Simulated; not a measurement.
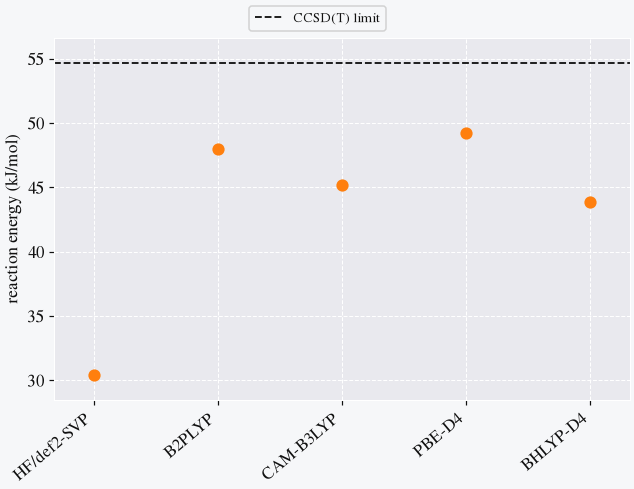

Electronic reaction energy of C₂H₆Ge (C[CH2][GeH]) [singlet] + CH₄O₂Sn (C[O][Sn][OH]) [singlet] → C₂H₆O₂Sn (C[O][Sn][O]C) [singlet] + CH₄Ge ([CH3][GeH]) [singlet] (SMILES in brackets) at several levels (functionals in def2-TZVPP unless a basis is named), isolated molecules at PBE0-D4 triple-zeta geometries, minima by their frequencies, no zero-point or thermal terms. The line is frozen-core CCSD(T) at the basis limit (MP2 extrapolated from triple and quadruple zeta, plus CCSD(T) less MP2 in a smaller set). B2PLYP holds a correlation term that converges slowly with the basis, so part of the distance to the limit is basis error. No dispersion term is added to B2PLYP and CAM-B3LYP. The distance of HF/def2-SVP to the limit includes basis error. Core potentials past Kr.

### What range do the values span, the line included?

From 30.4 kJ/mol (HF/def2-SVP) to 54.7 kJ/mol (CCSD(T) limit).

### Give the values.

| level | kJ/mol | less CCSD(T) limit |
| --- | --- | --- |
| HF/def2-SVP | 30.4 | −24.3 |
| B2PLYP | 48.0 | −6.7 |
| CAM-B3LYP | 45.2 | −9.5 |
| PBE-D4 | 49.2 | −5.5 |
| BHLYP-D4 | 43.8 | −10.8 |
| CCSD(T) limit | 54.7 | 0.0 |

Caveats: no scalar relativity up to krypton; outer-core shells are correlated without core-valence functions, which makes the correlated values less sure; spin-orbit coupling is left out, and with Sn it can shift these values; one conformer of each flexible molecule.
